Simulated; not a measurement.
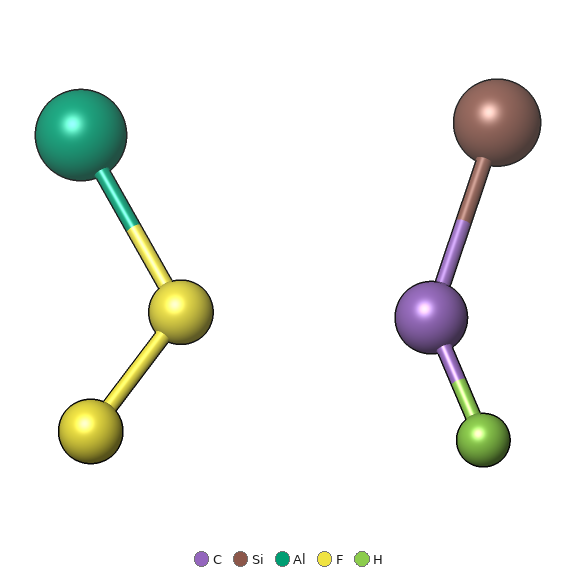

Starting geometry of the run.

Input file:

```yaml
crystal:
  periodic: [false, false, false]
  atoms:
    - {symbol: C, position_ang: [-0.692041, 0.403257, 0.749070]}
    - {symbol: Si, position_ang: [-1.415446, -1.026849, 1.273434]}
    - {symbol: Al, position_ang: [0.726076, -1.705211, -0.964950]}
    - {symbol: F, position_ang: [0.571101, -0.107383, -0.586135]}
    - {symbol: F, position_ang: [1.267408, 0.673302, -1.174087]}
    - {symbol: H, position_ang: [-0.712954, 1.476024, 0.918727]}
basis:
  gaussian: {orbitals: def2-SVP}
hamiltonian: {xc: pbe, dispersion: d4}
relax: {f_tol: 0.03, max_steps: 250}
```

Command:

```sh
dft run in.yaml --threads 2 --pin off --events-out ev --progress --plain --max-ram 4352MiB
```

What the program printed (its end):

```
mean field -20939.98834055 eV, -769.5303778815 hartree, gradient 2.3e-5 eV, S^2 0.000000; 1 other end points of the search recorded, 0 dependent functions left out
the calculation of the forces begins
reference -20939.98837889 eV, -769.5303792905 hartree; 26, 26 occupied and 57, 57 virtual orbitals, 901 factors
Total energy: -20940.13860705 eV, -769.5359000733 hartree
Atom 0 at    -0.798281    -0.041904     0.818774 Å, force     0.007021     0.000426    -0.007150 eV/Å
Atom 1 at    -0.645761    -1.770443     0.522560 Å, force    -0.000049     0.001234    -0.000060 eV/Å
Atom 2 at     0.472643     0.465321    -0.456504 Å, force    -0.007155    -0.002211     0.007299 eV/Å
Atom 3 at     1.300281     1.696138    -1.214206 Å, force     0.000847     0.001145    -0.000922 eV/Å
Atom 4 at     0.840548    -1.171948    -0.969033 Å, force     0.001826    -0.002528    -0.001936 eV/Å
Atom 5 at    -1.425285     0.535977     1.514468 Å, force    -0.002490     0.001934     0.002770 eV/Å
Dipole moment:    -0.135405     0.044786     0.143692 e Å
```

Cost: the run behind this (6 atoms in its input) took 53 s on 2 threads of Arm Neoverse V2. The host was shared, so the time is rough. The program was a development build.
